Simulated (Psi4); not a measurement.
## AlClOF (charge +1): single-point calculation

- system: AlClOF, charge +1
- method: PBE/6-311+G**, RKS (Psi4 1.11)

The run did not end well. The geometry is that of the parent species in another charge or spin state. The geometry comes from this level: PBE0-D4/def2-TZVP.

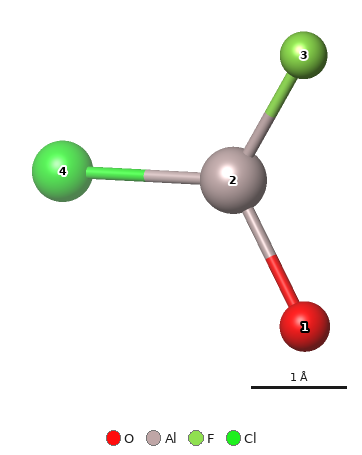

Fig. 1: The structure as given in the input (ball-and-stick view, seen at a tilt; atoms are numbered from 1 in the order of the input). Sticks mark near contacts.

## Outcome

- outcome: not converged
- hardware: 1 thread of Intel Xeon (Sapphire Rapids), 192 GiB of memory available, shared host
- wall time: 78 s
- peak memory: 0.68 GiB

## What went wrong

The run did not converge: “psi4.driver.p4util.exceptions.SCFConvergenceError: Could not converge SCF iterations in 100 iterations.” Its last values aren't those of a finished run.

## Input (calc.py)
```python
import psi4

psi4.set_memory('1600 MB')
psi4.set_num_threads(1)
psi4.core.set_output_file('run.log', False)

mol = psi4.geometry("""
1 1
O      1.87706496     1.11815095     2.44681739
Al     0.11697405    -0.17990193     0.03155843
F      0.52553284    -3.15811030    -0.65932544
Cl    -2.41450307     2.10591079    -1.85741181
units au
symmetry c1
no_reorient
no_com
""")

options = {'basis': '6-311+G**', 'reference': 'rks', 'puream': True, 'e_convergence': 1e-09, 'd_convergence': 1e-08, 'scf_type': 'pk', 'dft_radial_points': 99, 'dft_spherical_points': 590}
psi4.set_options(options)

energy_value, wavefunction = psi4.energy("pbe", return_wfn=True)
psi4.oeprop(wavefunction, "WIBERG_LOWDIN_INDICES", "MULLIKEN_CHARGES", "DIPOLE")
print(f'pbe energy: {energy_value:.10f} Eh')
```

Command:
```bash
python calc.py
```

## Output
```
=> Loading Basis Set <=

    Name: 6-311+G**
    Role: ORBITAL
    Keyword: BASIS

         ---------------------------------------------------------
                                   SCF
                              RKS Reference
                        1 Threads,   1525 MiB Core
         ---------------------------------------------------------

  ==> Geometry <==

    Molecular point group: c1
    Full point group: C1

    Geometry (in Bohr), charge = 1, multiplicity = 1:

       Center              X                  Y                   Z               Mass
    ------------   -----------------  -----------------  -----------------  -----------------
         O            1.877064960000     1.118150950000     2.446817390000    15.994914619570
         AL           0.116974050000    -0.179901930000     0.031558430000    26.981538530000
         F            0.525532840000    -3.158110300000    -0.659325440000    18.998403162730
         CL          -2.414503070000     2.105910790000    -1.857411810000    34.968852682000

  Running in c1 symmetry.

  Rotational constants: A =      0.23162  B =      0.10099  C =      0.07033 [cm^-1]
  Rotational constants: A =   6943.66362  B =   3027.70367  C =   2108.51491 [MHz]
  Nuclear repulsion =  186.705653578560344

  Charge       = 1
  Multiplicity = 1
  Electrons    = 46
  Nalpha       = 23
  Nbeta        = 23

  ==> Algorithm <==

  SCF Algorithm Type is PK.
  DIIS enabled.
  MOM disabled.
  Fractional occupation disabled.
  Guess Type is SAD.
  Energy threshold   = 1.00e-09
  Density threshold  = 1.00e-08
  Integral threshold = 1.00e-12

  ==> Primary Basis <==

  Basis Set: 6-311+G**
    Blend: 6-311+G**
    Number of shells: 48
    Number of basis functions: 104
    Number of Cartesian functions: 108
    Spherical Harmonics?: true
    Max angular momentum: 2

  ==> DFT Potential <==

   => LibXC <=

    Version 7.1.2

   => Composite Functional: PBE <=

    PBE GGA Exchange-Correlation Functional

    Deriv               =              1
    GGA                 =           TRUE
    Meta                =          FALSE

    Exchange Hybrid     =          FALSE
    MP2 Hybrid          =          FALSE

   => Exchange Functionals <=

    1.0000     XC_GGA_X_PBE

   => Correlation Functionals <=

    1.0000     XC_GGA_C_PBE

   => LibXC Density Thresholds  <==

    XC_GGA_C_PBE:  1.00E-12
    XC_GGA_X_PBE:  1.00E-15

   => Molecular Quadrature <=

    Radial Scheme          =       TREUTLER
    Pruning Scheme         =           NONE
    Nuclear Scheme         =       TREUTLER

    Blocking Scheme        =         OCTREE
    BS radius alpha        =              1
    Pruning alpha          =              1
    Radial Points          =             99
    Spherical Points       =            590
    Total Points           =         226731
    Total Blocks           =           1741
    Max Points             =            256
    Max Functions          =             94
    Weights Tolerance      =       1.00E-15

  ==> Integral Setup <==

  Using in-core PK algorithm.
   Calculation information:
      Number of atoms:                   4
      Number of AO shells:              48
      Number of primitives:             89
      Number of atomic orbitals:       108
      Number of basis functions:       104

      Integral cutoff                 1.00e-12
      Number of threads:                 1

  Performing in-core PK
  Using 29817060 doubles for integral storage.
  We computed 535782 shell quartets total.
  Whereas there are 692076 unique shell quartets.

  ==> DiskJK: Disk-Based J/K Matrices <==

    J tasked:                  Yes
    K tasked:                   No
    wK tasked:                  No
    Memory [MiB]:              892
    Schwarz Cutoff:          1E-12

  Cached 50.0% of DFT collocation blocks in 0.234 [GiB].

  Minimum eigenvalue in the overlap matrix is 1.1921706613E-03.
  Reciprocal condition number of the overlap matrix is 1.8995352430E-04.
    Using symmetric orthogonalization.

  ==> Pre-Iterations <==

  SCF Guess: Superposition of Atomic Densities via on-the-fly atomic UHF (no occupation information).

   -------------------------
    Irrep   Nso     Nmo
   -------------------------
     A        104     104
   -------------------------
    Total     104     104
   -------------------------

  ==> Iterations <==

                        Total Energy        Delta E     RMS |[F,P]|

   @RKS iter SAD:  -876.74920457319092   -8.76749e+02   0.00000e+00
   @RKS iter   1:  -875.79238208406571    9.56822e-01   1.23837e-02 ADIIS/DIIS
   @RKS iter   2:  -862.30053733826571    1.34918e+01   4.02626e-02 ADIIS/DIIS
   @RKS iter   3:  -874.87961758160316   -1.25791e+01   1.77791e-02 ADIIS/DIIS
   @RKS iter   4:  -874.72808314237489    1.51534e-01   1.73201e-02 ADIIS/DIIS
   @RKS iter   5:  -876.55713669401234   -1.82905e+00   6.26974e-03 ADIIS/DIIS
   @RKS iter   6:  -875.94802309431213    6.09114e-01   9.51988e-03 ADIIS/DIIS
   @RKS iter   7:  -876.86452641308301   -9.16503e-01   2.06616e-03 ADIIS/DIIS
   @RKS iter   8:  -876.30081734076464    5.63709e-01   8.40262e-03 ADIIS/DIIS
   @RKS iter   9:  -876.85991832077218   -5.59101e-01   1.39275e-03 ADIIS/DIIS
[... 81 lines of further cycles ...]
   @RKS iter  91:  -876.89127592058480   -1.12996e-01   9.62766e-04 ADIIS/DIIS
   @RKS iter  92:  -876.88603822966184    5.23769e-03   1.36771e-03 ADIIS/DIIS
   @RKS iter  93:  -876.88478159043177    1.25664e-03   1.53126e-03 ADIIS/DIIS
   @RKS iter  94:  -876.89435350828694   -9.57192e-03   5.74665e-04 ADIIS/DIIS
   @RKS iter  95:  -876.82582299415458    6.85305e-02   2.51895e-03 ADIIS/DIIS
   @RKS iter  96:  -876.87036425821134   -4.45413e-02   1.49327e-03 ADIIS/DIIS
   @RKS iter  97:  -876.85922415309983    1.11401e-02   1.77824e-03 ADIIS/DIIS
   @RKS iter  98:  -876.85552771116056    3.69644e-03   1.87423e-03 ADIIS/DIIS
   @RKS iter  99:  -876.89525471197021   -3.97270e-02   4.89339e-04 ADIIS/DIIS
   @RKS iter 100:  -876.81787422799903    7.73805e-02   2.58204e-03 ADIIS/DIIS

PsiException: Could not converge SCF iterations in 100 iterations.

  Failed to converge.
```

## Standard output
```
Traceback (most recent call last):
  [frames left out]
psi4.driver.p4util.exceptions.SCFConvergenceError: Could not converge SCF iterations in 100 iterations.
```
